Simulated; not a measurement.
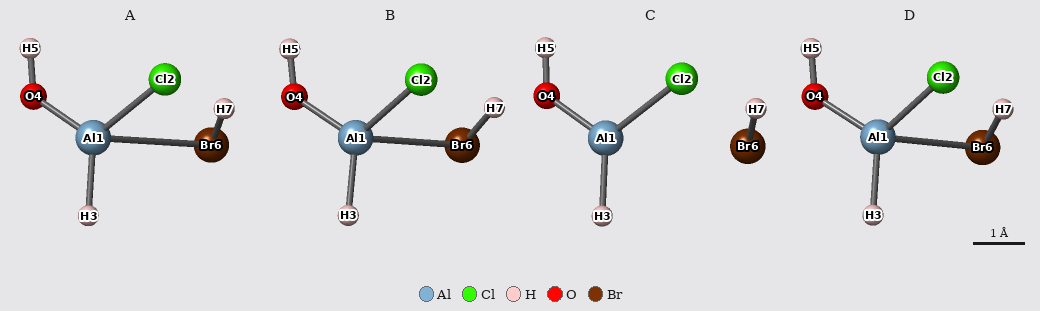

4 geometries from one relaxation of AlH₃OBrCl, in shuffled order. A ball-and-stick model, seen at a tilt.

The run was meant to prepare an end point of a later path (reaction) calculation, from a guessed geometry; whether the relaxed structure still is that end point isn't judged here.

Computed with RKS PBE0-D4/def2-SVP. (no spin polarisation; force threshold 0.03 eV/Å; at most 50 steps)

### Order the frames from highest to lowest energy.

C, A, D, B. They are steps 0, 2, 3, 10, at +4.57 kcal/mol, +1.08 kcal/mol, +0.52 kcal/mol relative to the last. The largest move after the best rigid fit is that of Br6, 0.56 Å. By element the largest moves are Br 0.56 Å, Al 0.22 Å, O 0.17 Å, H 0.14 Å, Cl 0.08 Å. Some distances before and after: Al1–Br6 3.605 → 2.845 Å, Br6–H7 1.502 → 1.433 Å, Al1–Cl2 2.201 → 2.145 Å, Al1–H3 1.561 → 1.568 Å. New bonds form, among them: Al1–Br6 (3.60 → 2.85 Å). Bond angles that change, for instance: H3–Al1–O4 122.2° → 118.9°, Al1–O4–H5 125.2° → 127.2°. Over 10 geometry steps the energy falls by 4.57 kcal/mol. The largest force component goes from 1.2 to 0.019 eV/Å. Cost: 24 s on 2 threads of Arm Neoverse V2, with other jobs on the host, peak memory 0.21 GiB.

Limits of the set-up: the start holds two separate molecules, 2.6 Å apart at their closest, whose relative position is a soft coordinate.
